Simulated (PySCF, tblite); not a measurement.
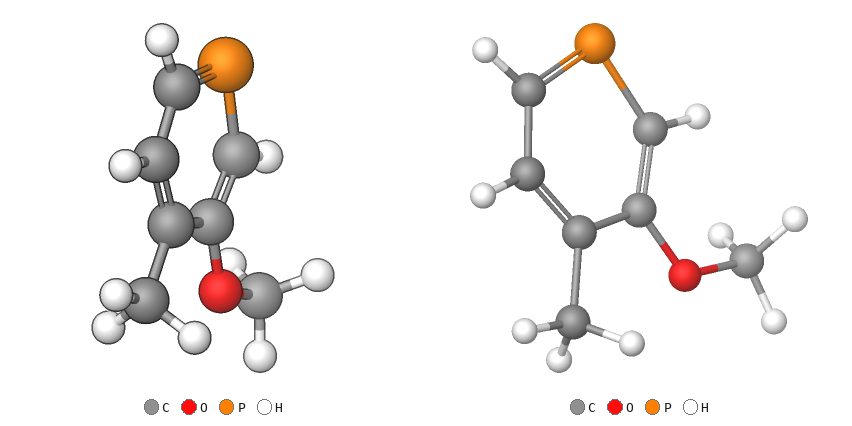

The same structure drawn twice, from different directions.

Computed geometry: GFN2-xTB optimisation. A GFN2-xTB frequency run at this geometry shows a minimum.

Question: What is the molecular formula?

Answer: C7H9OP, 18 atoms: 7 carbon, 9 hydrogen, 1 oxygen and 1 phosphorus.

Question: Count the bonded pairs by element.

Answer: 9 C–H, 5 C–C, 2 C–O, 2 C–P.

Question: Describe its rings.

Answer: Independent rings (smallest set): 1 of 6 members, 1 of them aromatic.

Question: Name functional groups in it.

Answer: Among them: ether.

Question: Give the symmetry (Schoenflies symbol).

Answer: Cs.

More results for the same structure follow; atom numbers are the same in all pictures, views and colours differ.

### Dipole moment

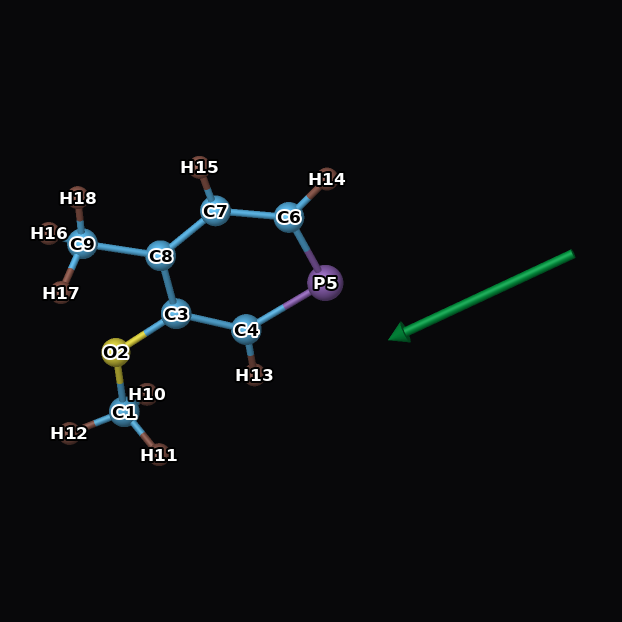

The arrow beside the molecule shows the direction of the dipole moment, from the negative to the positive end (its length means nothing). A GFN2-xTB frequency run at this geometry shows a minimum. Method: PBE0/pcSseg-1, gas phase (PySCF 2.14.0).

Question: Estimate the dipole moment.

Answer: 2.06 D; it points from the side of H14 to the side of H12 (the outermost atoms at the two ends).

### Ring current

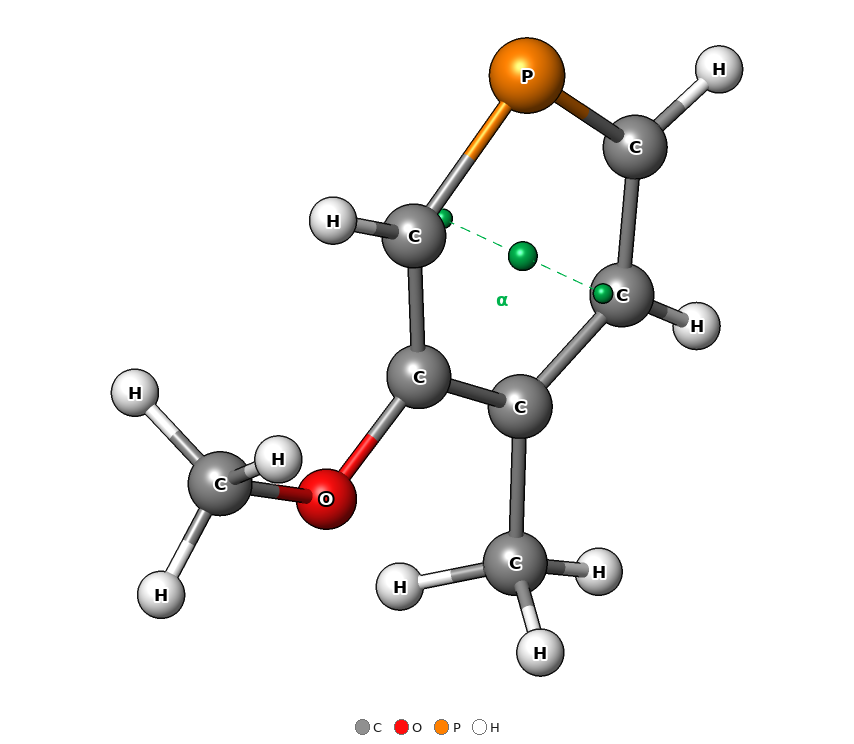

The small points mark where nucleus-independent chemical shifts (NICS) were computed: at the centre of each lettered ring and 1 Å above and below it. A GFN2-xTB frequency run at this geometry shows a minimum. Method: GIAO PBE0/pcSseg-1 NMR shielding, non-relativistic, gas phase (PySCF 2.14.0).

Give NICS(0), NICS(1) and the out-of-plane component NICS(1)zz for each ring (means of the two sides).

| ring | members | NICS(0) | NICS(1) | NICS(1)zz |
| --- | --- | --- | --- | --- |
| α | C5P | −8.3 | −10.5 | −25.3 |

Values in ppm.

Question: What do the values say about the ring currents?

Answer: Ring α: diatropic, as in an aromatic ring. NICS is one index among several.

### NMR shielding

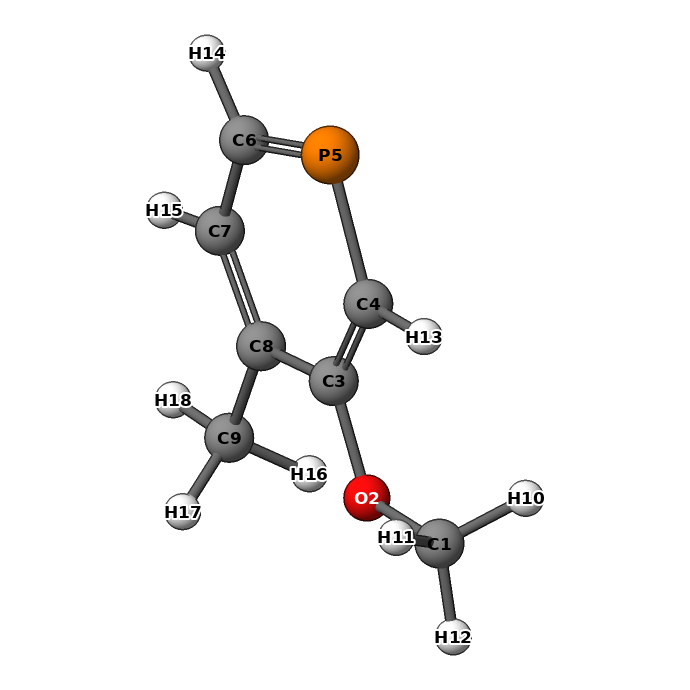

The questions are on isotropic NMR shieldings of the C atoms. A GFN2-xTB frequency run at this geometry shows a minimum. Method: GIAO PBE0/pcSseg-1 NMR shielding, non-relativistic, gas phase (PySCF 2.14.0).

Question: Which C atom is the most shielded (lowest chemical shift)?

Answer: C9 (163.9 ppm).

Question: Which C atom is the least shielded (highest chemical shift)?

Answer: C3 (20.1 ppm).

Question: How wide is the range of C shifts?

Answer: 143.8 ppm.

Give the isotropic NMR shieldings of the C atoms atom by atom.

| atom | σ (ppm) |
| --- | --- |
| C1 | 131.5 |
| C3 | 20.1 |
| C4 | 51.5 |
| C6 | 29.5 |
| C7 | 44.9 |
| C8 | 50.7 |
| C9 | 163.9 |

### Quadrupole coupling

A GFN2-xTB frequency run at this geometry shows a minimum. Electric field gradients from the ground-state density, PBE0/pcSseg-1 (PySCF 2.14.0), non-relativistic apart from any core potentials.

Give the largest field-gradient component, the quadrupole coupling constant and the asymmetry for 17O at O2 (Q = −25.6 mb).

| atom | V_zz (a.u.) | e²qQ/h (MHz) | η |
| --- | --- | --- | --- |
| O2 | 1.918 | −11.54 | 0.63 |

The geometry is semi-empirical. Around P such bond lengths and angles can be off by a tenth of an ångström or more and by several degrees, and values that hang on the shape move with them.

One of the runs behind this, the PBE0/pcSseg-1 NMR shielding run (18 atoms in its input), took 2.2 min of wall time on one thread (processor not recorded).
